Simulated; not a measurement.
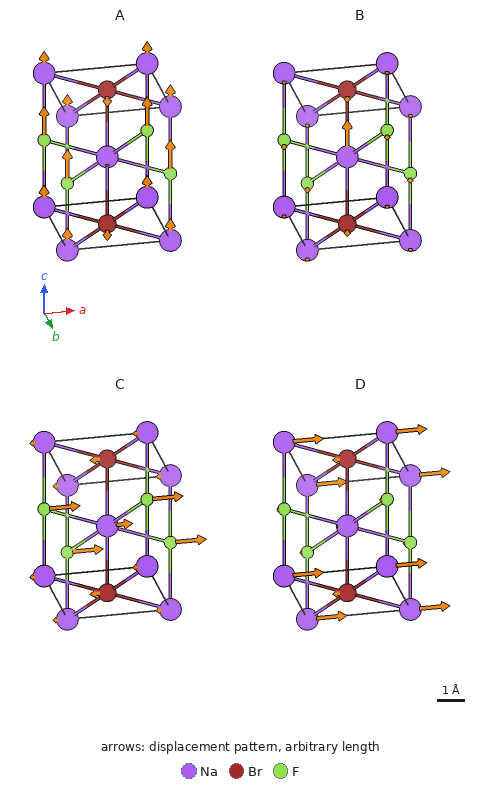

Four optical modes of solid Na₂BrF (a generated structure) at the zone centre, in no order (one member of each degenerate set). The orange arrows give the relative displacements of the atoms. The picture is a ball-and-stick view of the cell of the calculation, seen from a free direction.

Computed with DFT PBE, scalar-relativistic, plane waves, PAW. Settings: plane-wave cutoff 420 eV; k-point mesh 6 × 6 × 4; occupations fixed; no spin polarisation.

Frequencies are those without the non-analytic (LO–TO) term.

Order them from the lowest to the highest frequency (imaginary ones first).

C (87 cm⁻¹), A (145 cm⁻¹), D (222 cm⁻¹), B (258 cm⁻¹). C, E_u: The F and Na (1d) sublattices move against the Br and Na (1a) sublattices, along a; it mainly bends the Br–Na, F–Na bonds; the kinetic energy is shared as F 52 %, Br 26 %, Na 22 %. A, A₂u: The F and Na (1a) sublattices move against the Br and Na (1d) sublattices, along c; it mainly bends the Br–Na, F–Na bonds; the kinetic energy is shared as F 54 %, Br 30 %, Na 16 %. D, E_u: The Na (1a) sublattice moves against the Br and F and Na (1d) sublattices, along a; the kinetic energy is shared as Na 82 %, Br 18 %. B, A₂u: The Na (1d) sublattice moves against the Br and F and Na (1a) sublattices, along c; it stretches the shortest Br–Na bonds (2.76 Å); the kinetic energy is shared as Na 85 %, Br 13 %, F 2 %. Not drawn: 2 imaginary levels (140i cm⁻¹, 128i cm⁻¹), so the structure is unstable.

Cost: the PBE phonon run behind this needed 2.3 min of wall time on one thread (processor not recorded). The program was a development build.
